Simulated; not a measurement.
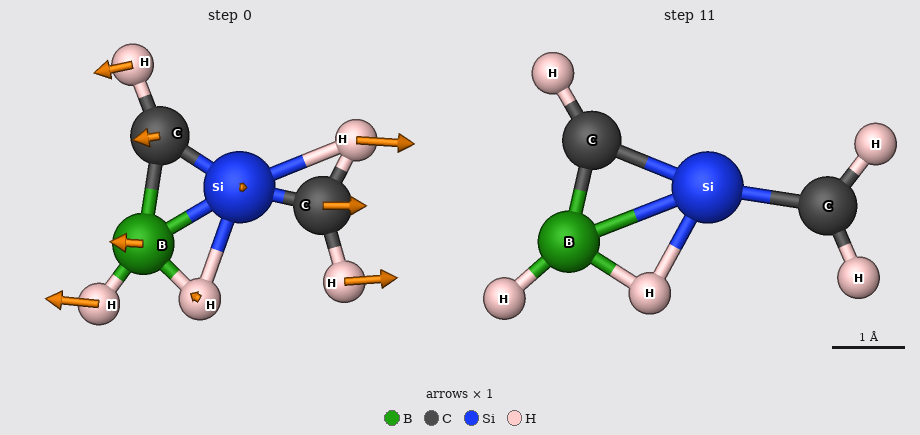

The structure of C$_{2}$H$_{5}$BSi before (left) and after (right) a relaxation, at one scale. The orange arrows give the displacements, at their true length.

A ball-and-stick model, seen face on.



Computed with RKS PBE-D4/def2-SVP.

Input
```yaml
crystal:
  periodic: [false, false, false]
  atoms:
    - {symbol: B, position_ang: [0.076718, 1.122889, -0.476770]}
    - {symbol: C, position_ang: [0.032291, -0.161375, -1.317786]}
    - {symbol: Si, position_ang: [-0.020054, -0.370945, -0.000628]}
    - {symbol: C, position_ang: [-0.084520, -0.960285, 1.044456]}
    - {symbol: H, position_ang: [0.130452, 2.169274, -0.377550]}
    - {symbol: H, position_ang: [0.044767, 1.170436, 0.634154]}
    - {symbol: H, position_ang: [0.034589, -0.647452, -2.271293]}
    - {symbol: H, position_ang: [-0.132554, -1.956243, 0.780450]}
    - {symbol: H, position_ang: [-0.081689, -0.366299, 1.984968]}
basis:
  gaussian: {orbitals: def2-SVP}
hamiltonian: {xc: pbe, dispersion: d4}
relax: {f_tol: 0.03, max_steps: 250}
```

Run as
```bash
dft run in.yaml --threads 2 --pin off --events-out ev --progress --plain --max-ram 4352MiB
```

Describe what moved and what it gained.

The energy falls by 20.470 eV in 11 geometry steps. The largest force component goes from 54 to 0.013 eV/Å. H8 moves most after the best rigid fit: 0.84 Å. Largest moves by element: H 0.84 Å, C 0.63 Å, B 0.49 Å, Si 0.12 Å. Some distances before and after: Si3–H8 1.771 → 2.442 Å, B1–Si3 1.571 → 2.099 Å, Si3–C4 1.202 → 1.710 Å, Si3–H9 1.987 → 2.476 Å. Bond angles that change, for instance: H5–B1–H6 82.2° → 106.2°, B1–H6–Si3 65.3° → 86.2°, Si3–B1–H6 74.7° → 53.8°. The run took 15 s on 2 threads of Arm Neoverse V2, with other jobs on the host.
